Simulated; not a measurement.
# Gap against strain: (8,0) C nanotube

**Method.** Plane waves with PAW datasets, PBE, Fermi-Dirac smearing of 0.05 eV, no spin-orbit coupling. The period is scaled from its relaxed value of 4.267 Å and the atoms relax, within the symmetry of the start, at each strain ε (in %); gaps, in eV, are read on a band path.

```
period (Å)  energy (eV a cell)  place of the conduction minimum (Γ = 0, Z = 1)   ε     gap
     4.096              +1.498                                            0.00  −4  0.6847
     4.267               0.000                                            0.00   0  0.5833
     4.352              +0.345                                            0.00   2  0.4806
     4.437              +1.335                                            0.00   4   0.381
     4.523              +2.907                                            0.00   6  0.2899
```

One run is withheld: period (Å) = 4.181, with ε = −2. Fit a straight line gap = a + b × ε to the 5 rows shown and predict it.

**Fit.** The means are 1.6 for ε and 0.4839 for gap. The sum of products of deviations is −2.385 and the sum of squares in ε is 59.2, so b = −2.385 / 59.2 = −0.04029 and a = 0.4839 − (−0.04029) × 1.6 = 0.5483. The residuals' standard deviation, with 3 degrees of freedom, is σ = 0.028.

**Prediction.** gap = 0.5483 + (−0.04029) × −2 = 0.6289. The run gave 0.6884, so the prediction less the run is −0.059. The standard error of a prediction there, σ√(1 + 1/5 + (−2 − 1.6)²/59.2), is 0.033, and the miss is 1.8 times that, for a point between the fitted rows. With so few rows σ is itself uncertain.

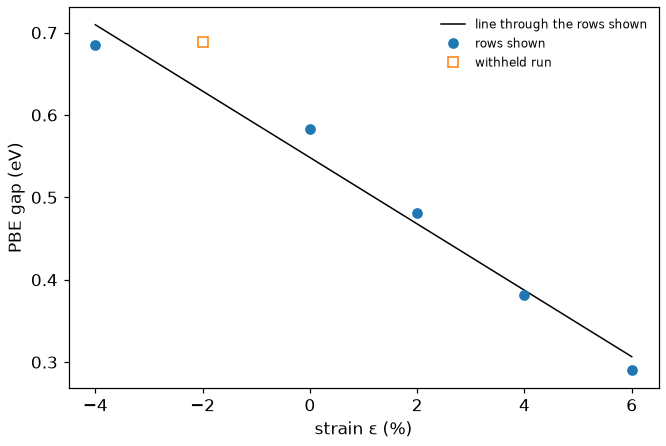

The fitted line, the rows shown and the withheld run.

The gap does not move one way: it turns somewhere between ε = -4 and 0 %, and the true extreme can lie between the rows, beyond the values shown.

**Limits.** Kohn-Sham gaps of a wire among periodic images, which in a check on one flat ribbon (7 Å apart) lowered the gap by 0.2 eV and flattened the slope; the slope b × 100 is a mean deformation potential of the gap, in eV per unit strain. Between neighbouring runs it lies between −5.3 and 0.2 eV, so a bend, a kink or scatter between runs makes one line a rough account. The unstrained row comes from a denser mesh than the others, which shifts its energy a little. Series of this kind are told only where this holds: a gap at every strain (compound wires with polar facets were set aside first). 88 of 101 did.

Wall times in the study that this comes from, which may hold more runs than are used here (PBE, C, 32 atoms, cutoff 420 eV), all on 4 threads of Arm Neoverse V1, shared host:

| run | k-mesh | runs | wall time |
| --- | --- | --- | --- |
| cell relaxation | 1×1×19 | 1 | 62 s |
| SCF, bands and DOS | 1×1×19 | 1 | 96 s |
| relaxation of atoms and bands | 1×1×15 | 2 | 1.7 to 1.8 min each |
| relaxation of atoms and bands | 1×1×14 | 3 | 1.9 to 2 min each |

[Logs are printed without paths, hosts, clocks, repeated set-up lines and the standing remarks that a program may print on its own settings, such as how far it seeks lower states.]
